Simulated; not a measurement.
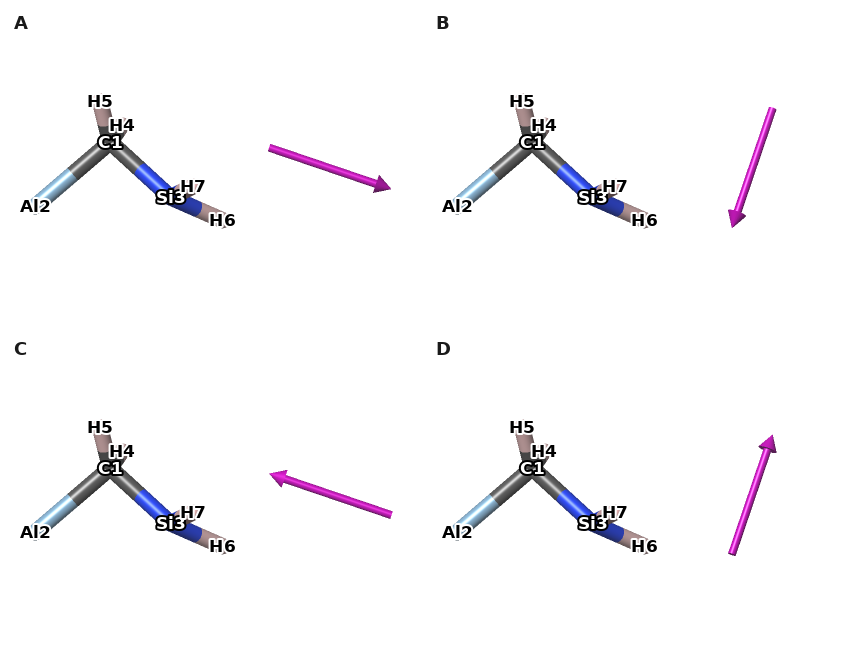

The same molecule four times, each with an arrow. State: neutral, doublet. Computed geometry: PBE0-D4/def2-TZVP optimisation. No frequency run is at hand to confirm it as a minimum. Properties computed with UKS PBE0-D4/def2-TZVP.

> Which arrow points along the dipole moment, from the negative to the positive end?

D. The dipole moment is 1.28 D; it points from the side of Al2 to the side of H4, H5 (the outermost atoms at the two ends).

The PBE0-D4/def2-TZVP run behind this (7 atoms in its input) took 36 s of wall time on 2 threads of Arm Neoverse V2. The host was shared with other jobs. The program was a development build.
